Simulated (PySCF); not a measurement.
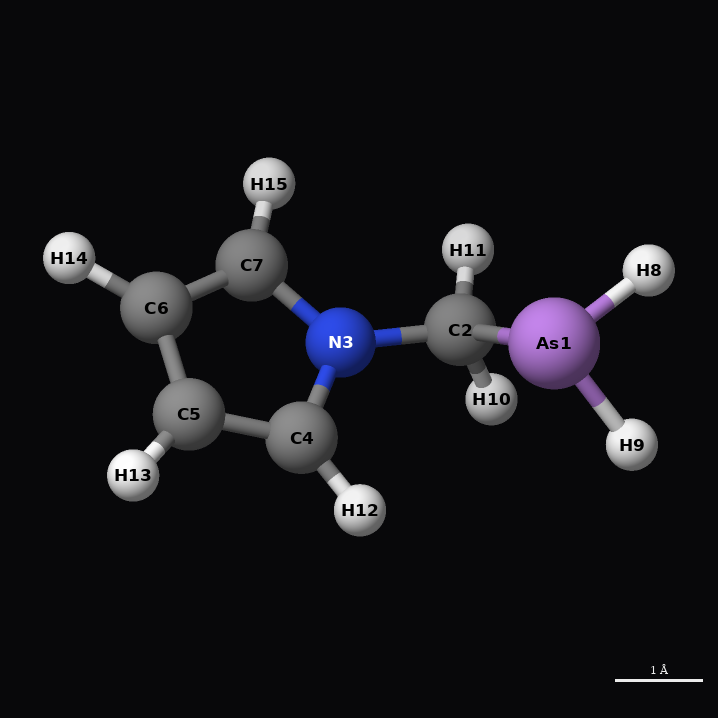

Orthographic view with a scale bar. Geometry: a frame of a GFN2-xTB molecular-dynamics simulation, not a minimum.

Give an XYZ file in the frame of the picture: x to the right, y up, z towards the viewer, origin at the mean of the atomic positions.

```xyz
15
C5H8AsN
As   2.29   0.06   1.00
C    1.21   0.22  -0.62
N   -0.17   0.07  -0.32
C   -0.62  -1.02   0.33
C   -1.91  -0.75   0.67
C   -2.28   0.47   0.13
C   -1.19   0.96  -0.53
H    3.38   0.90   0.54
H    3.18  -1.10   0.47
H    1.57  -0.58  -1.35
H    1.30   1.14  -1.14
H    0.06  -1.86   0.46
H   -2.55  -1.46   1.18
H   -3.29   1.04   0.21
H   -0.99   1.90  -1.02
```

The PBE0/pcSseg-1 NMR shielding run behind this (15 atoms in its input) took 81 s of wall time on one thread (processor not recorded).
